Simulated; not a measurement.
# How atoms move in liquid silicon

76 atoms of silicon, liquid at about 1750 K and 2.57 g/cm³, followed by molecular dynamics with forces from PBE. The plot shows the mean square of the distance that atoms have moved after a given time.

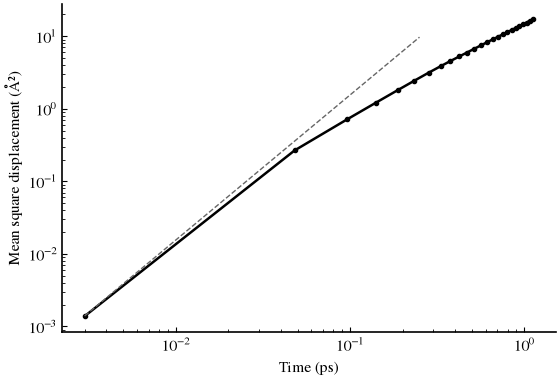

Si reaches 17.3 Å² after 1.1 ps. The slope of the second half, divided by six, gives a diffusion coefficient of about 3 × 10⁻⁴ cm²/s; a run this short in a cell this small gives such values only roughly. The dashed line is free flight at this temperature for Si, 3 k_B T t²/m: its atoms start on it and fall behind as soon as neighbours get in the way.

Unless a measurement is named, the values are calculated.

Cost of the run (dynamics of 1000 steps, PBE, Si, 76 atoms, k-mesh 1×1×1, cutoff 420 eV): 51 min of wall time on 8 threads of Arm Neoverse V2, shared host.
